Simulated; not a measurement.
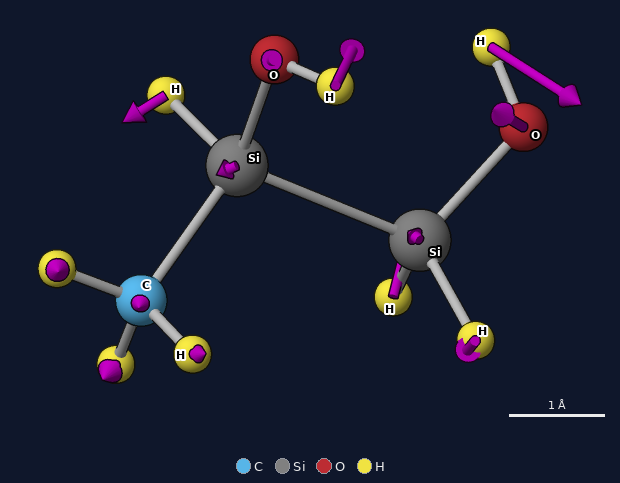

A relaxation of CH₈O₂Si₂ (coarse preliminary run). The starting structure is drawn; purple arrows show the displacements, at their true length. The two geometries are superimposed by the best rigid fit.

A ball-and-stick model, seen at a tilt.

The start comes from a force field.

Theory: RKS PBE-D4/def2-SVP.

The input:
```yaml
crystal:
  periodic: [false, false, false]
  atoms:
    - {symbol: C, position_ang: [-1.733500, 0.217900, 1.024500]}
    - {symbol: Si, position_ang: [-0.305100, 0.723300, -0.067100]}
    - {symbol: O, position_ang: [0.745900, 1.825500, 0.709800]}
    - {symbol: Si, position_ang: [0.875700, -1.160400, -0.765600]}
    - {symbol: O, position_ang: [2.346800, -0.749700, -1.345400]}
    - {symbol: H, position_ang: [-2.291800, 1.059300, 1.344900]}
    - {symbol: H, position_ang: [-1.392600, -0.291700, 1.915900]}
    - {symbol: H, position_ang: [-2.410400, -0.463100, 0.461000]}
    - {symbol: H, position_ang: [-0.798600, 1.390400, -1.296200]}
    - {symbol: H, position_ang: [1.285100, 1.468700, 1.390400]}
    - {symbol: H, position_ang: [1.054700, -2.065700, 0.398200]}
    - {symbol: H, position_ang: [0.143000, -1.915900, -1.811500]}
    - {symbol: H, position_ang: [2.366000, 0.000200, -1.993600]}
basis:
  gaussian: {orbitals: def2-SVP}
hamiltonian: {xc: pbe, dispersion: d4}
relax: {f_tol: 0.03, max_steps: 200}
```

**Atoms of which element are displaced furthest, and by how much?**

Hydrogen: up to 1.45 Å, against 0.80 Å for oxygen.

**Describe the change and its energy.**

The largest move after the best rigid fit is that of H13, 1.45 Å. Largest moves by element: H 1.45 Å, O 0.80 Å, Si 0.27 Å, C 0.22 Å. Among the contacts that change: Si4–O5 1.634 → 1.711 Å, C1–H6 1.059 → 1.110 Å, O3–H10 0.939 → 0.983 Å, Si2–Si4 2.330 → 2.366 Å. Bond angles that change, for instance: Si2–Si4–O5 111.1° → 95.6°, O3–Si2–Si4 110.2° → 99.7°, Si2–Si4–H11 108.6° → 115.3°. Among other motions, groups turn about Si4–O5 by about 135°, Si2–O3 by about 60°, Si2–Si4 by about 35°. After 37 accepted moves (47 points after the start) the energy has fallen by 7.88 kcal/mol. Largest force component: 1.9 eV/Å at the start, 0.004 eV/Å at the end. The line search rejected the trial steps at points 9, 19, 22, 23, 28, 31, 37, 40 and more of the run, counted from 0. The forces were under the threshold at step 6 (counted from 0), but the run went on from there. The run took roughly 4 core-minutes on a shared host.

Hardware used: 4 threads of Arm Neoverse V2. The machine was shared with other jobs. The program was a development build.
